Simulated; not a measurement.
# Band gap of BiAs (buckled honeycomb monolayer) from density functionals to GW, part 2 of 2

Wanted: a ladder of band gaps for BiAs (buckled honeycomb monolayer), cheapest first.

Density functionals, hybrids and G0W0, plane waves, PAW. Known limits of the many-body steps: not at the basis limit; coarse mesh for a sheet; no spin-orbit coupling.

So far. Step 5 (HSE06 on the 3×3×1 mesh): The gap stands +0.73 eV against PBEsol. Step 6 (PBE0 on the 3×3×1 mesh): The gap stands +1.42 eV against PBEsol.

In doubt: masses and optical values from hybrid runs of this build are listed as unsure (step 8), which bears on the screening that GW takes from such a start.

### 7. G0W0@PBEsol, 6×6×1 mesh, 682 empty bands, screening to 90 eV, PAW set soft_1 files

Now the one-shot GW correction: screening in the RPA, then the self-energy of the levels asked for. This step takes PAW set soft_1 files.

This step: G0W0 on PBEsol, plane waves, PAW; PAW set soft_1.

File input.yaml:

```yaml
crystal:
  lattice:
    - [3.9304314177, 0.0, 0.0]
    - [-1.9652157088, 3.4038534556, 0.0]
    - [0.0, 0.0, 26.3]
  atoms:
    - { symbol: As, position: [0.3333333333, 0.6666666667, 0.4706278333] }
    - { symbol: Bi, position: [0.6666666667, 0.3333333333, 0.5293721667] }
  periodic: [true, true, false]
kpoints:
  mp_grid: { grid: [6, 6, 1] }
hamiltonian:
  xc: pbesol
  pseudopotentials: { kind: paw, paw: { folder: soft_1 }, xc_functional: pbe }
scf:
  occupations: { method: fixed }
  convergence: { dr2_threshold: 1.0e-10 }
gw:
  n_empty_bands: 682
  ecut_chi: 90.0
  qp_bands: [v2, c2]
  qp_kpoints: band_edges
  screening: { model: contour_deformation }
```

Started as:

```bash
$ dft run input.yaml --threads 4 --pin off --max-ram 17510MiB --backend cpu --events-out ev --progress --plain --runs-dir out
```

Numbers of over 12 decimals in the logs are rounded to 6 here.

What it wrote:

```text
[...]
Crystal: 2 atoms, lattice volume = 351.858 Å³
Basis set: ecut = 420 eV, 6951 PW (Γ)
Bands: 19, of which v1, the nominal top of the filled ones, is band 15 counted from 1 (14 counted from 0)
Symmetry: 6 space group operations
[...]
k-points: 7 of 36 (time reversal used)
[...]
1    17     -1.5827    -8.1423    -3.5341   -11.9821  0.7023    -1.2690    -1.2770  root
[...]
6    14     -6.8719   -14.9848     1.8127   -12.7530  0.6318    -7.3079    -7.2910  root
     6    15     -6.7284   -14.9004     1.6210   -12.8121  0.6570    -7.2153    -7.1957  root
     6    16     -3.1696    -7.4370    -3.1594   -10.8483  0.6980    -2.9133    -2.9177  root
     6    17     -1.3249    -7.3815    -3.8773   -11.5136  0.6522    -1.0645    -1.0702  root
[key lines of the parts left out:]
SCF converged after 13 iterations
Free energy (F): -17057.076472 eV
Fermi energy:    -4.768903 eV
```

Elapsed: 3.6 min, on 4 threads of Intel Xeon 6975P-C (Granite Rapids), shared host; peak memory 8.3 GiB.

Numbers from this step:

```yaml
bands_summed: 697
plane_waves_in_the_screening_matrix: 611
g0w0_gap_on_the_mesh: 1.830 eV
k_of_the_valence_top: 0, 0, 0
k_of_the_conduction_bottom: 0, 0, 0
starting_gap_on_the_mesh: 1.118 eV
least_direct_g0w0_gap_on_the_computed_points: 1.830 eV
```

The gap on the mesh goes from 1.12 eV to 1.83 eV, a correction of +0.71 eV. Between the two edge states, bare exchange in place of the xc potential would open the gap by 4.48 eV, and correlation takes back 3.77 eV.

### 8. G0W0@HSE06, 6×6×1 mesh, 317 empty bands, screening to 54 eV, PAW set soft_1 files

One-shot GW remembers its start. Another functional's orbitals and levels show by how much. Bands and cutoff are not those of the step before, so part of the change comes from them.

This step: G0W0 on HSE06, plane waves, PAW; PAW set soft_1.

input.yaml, the sections that differ from step 7:

```yaml
hamiltonian:
  xc: hse06
  pseudopotentials: { kind: paw, paw: { folder: soft_1 } }
scf:
  occupations: { method: fixed }
gw:
  n_empty_bands: 317
  ecut_chi: 54.0
  qp_bands: [v2, c2]
  qp_kpoints: band_edges
  screening: { model: contour_deformation }
# crystal, kpoints: as in step 7
```

What it wrote:

```text
[...]
Crystal: 2 atoms, lattice volume = 351.858 Å³
Basis set: ecut = 420 eV, 6951 PW (Γ)
Bands: 19, of which v1, the nominal top of the filled ones, is band 15 counted from 1 (14 counted from 0)
Symmetry: 6 space group operations
[...]
k-points: 7 of 36 (time reversal used)
[...]
1    16     -2.7526    -8.4321    -2.8229   -11.6734  0.7553    -2.3277    -2.3341  root
     1    17     -1.2475    -6.9864    -2.8911   -10.2012  0.7512    -0.9147    -0.9237  root
[...]
6    14     -7.3821   -15.0227     1.7469   -13.1888  0.6970    -7.4694    -7.4690  root
     6    15     -7.2081   -14.9290     1.5684   -13.2142  0.7165    -7.3553    -7.3543  root
     6    16     -2.9151    -7.1806    -2.8196   -10.3264  0.7516    -2.5852    -2.5890  root
     6    17     -0.9218    -7.0073    -3.3533   -10.6409  0.7185    -0.6370    -0.6416  root
[key lines of the parts left out:]
Free energy (F): -17259.866040 eV
Fermi energy:    -5.075457 eV
```

The job ended after 2.5 min (4 threads; peak memory 4.8 GiB).

Numbers from this step:

```
bands summed                                 : 332
plane waves in the screening matrix          : 337
G0W0 gap on the mesh                         : 2.167 eV
k of the valence top                         : 0, 0, 0
k of the conduction bottom                   : 0, 0.3333, 0
starting gap on the mesh                     : 1.742 eV
least direct G0W0 gap on the computed points : 2.232 eV
```

Against the run with 6×6×1 mesh, 682 empty bands, screening to 90 eV, PAW set soft_1 files on PBEsol, the gap moves by +0.34 eV, while the start moved by +0.62 eV.

### 9. Gap and cost by level

Times are wall times on 4 threads of Intel Xeon 6975P-C (Granite Rapids), shared host, good to a factor of about two. G0W0 rows are gaps on the mesh, lowered by the amount that the mesh misses the start's edges, a rough step that assumes the same correction there, and left as they are where G0W0 moved an edge; those marked * are gaps on the mesh alone. Each GW time includes its own self-consistent start, and the row with a band path holds that path's cost.

| level | mesh | empty bands, cutoff | gap (eV) | least direct gap (eV) | time |
| --- | --- | --- | --- | --- | --- |
| PBEsol | 6×6×1 | - | 1.12 | 1.12 | 2.1 s |
| PBEsol+SOC | 6×6×1 | - | 0.75 | 0.76 | 10 s |
| r2SCAN | 6×6×1 | - | 1.52 | 1.52 | 3.5 s |
| HSE06 | 3×3×1 | - | 1.85 | 1.85 | 12 s |
| PBE0 | 3×3×1 | - | 2.54 | 2.54 | 11 s |
| G0W0@PBEsol | 6×6×1 | 682, 90 eV | 1.83 | - | 3.6 min |
| G0W0@HSE06* | 6×6×1 | 317, 54 eV | 2.17 | - | 2.5 min |

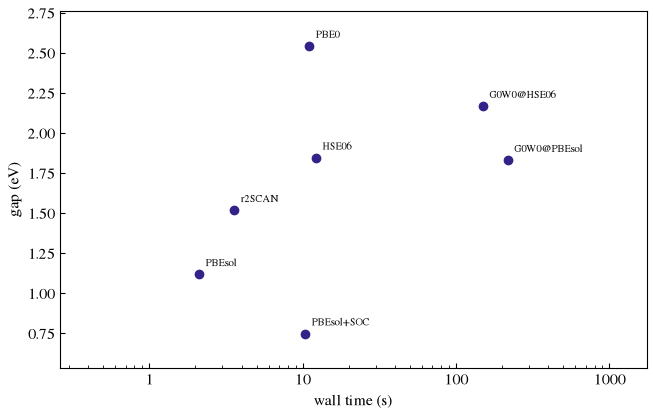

Gap against wall time for each level.

### 10. Results

| Quantity | Value |
| --- | --- |
| PBEsol | 1.12 eV |
| PBEsol+SOC | 0.75 eV |
| r2SCAN | 1.52 eV |
| HSE06 | 1.85 eV |
| PBE0 | 2.54 eV |
| G0W0@PBEsol | 1.83 eV (697 bands) |
| G0W0@HSE06 | 2.17 eV (332 bands, on the mesh alone) |
| how G0W0 is read | gap on the mesh, lowered by the amount that the mesh misses the start's edges, a rough step that assumes the same correction there |
| known limits | not at the basis limit; coarse mesh for a sheet; no spin-orbit coupling |

In words: The lowest rung within 0.25 eV of G0W0@PBEsol is HSE06 (1.85 eV), though that yardstick moves with the start of G0W0. Of the functionals, HSE06 lies nearest G0W0@PBEsol (+0.02 eV), at 0.056 times its time. The G0W0 values span 0.34 eV over their starting points, which themselves span 0.62 eV; the highest and lowest are at different counts of bands, so the spread is not like for like. PBE0 lies 0.70 eV above HSE06, from the long-range exchange that HSE06 screens away. Spin-orbit coupling changes the PBEsol gap by −0.37 eV; only rows marked SOC hold it. G0W0 puts an edge on another state, which the coupling can shift by another amount. The G0W0 rows differ in bands and cutoff, so their differences hold a basis part of either sign. Bands and cutoff are finite, so the gap is not at the basis limit. The miss can reach some tenths of an eV and take either sign; the mesh is an error of its own. Where an edge is built on 6p states of lead, bismuth or thallium, scalar-relativistic gaps usually stand too wide, by a few tenths to over one eV. The mesh in the plane is coarse for a sheet; gap and any exciton binding can still move on denser ones.

[Paths, hosts, dates, memory and timing lines, banners, echoed tables and standing remarks are left out of the program output.]

[Logs are printed without paths, hosts, clocks, repeated set-up lines and the standing remarks that a program may print on its own settings, such as how far it seeks lower states.]

[Runs of the session that timed out or met a known fault of the program may be left out.]

[Cells called generated may have been cut or substituted from an entry of the Crystallography Open Database or the Materials Project.]

[Hosts, paths, dates, database ids (printed as entryN), source tags and the programs' standing remarks are cut or masked in the printed files.]
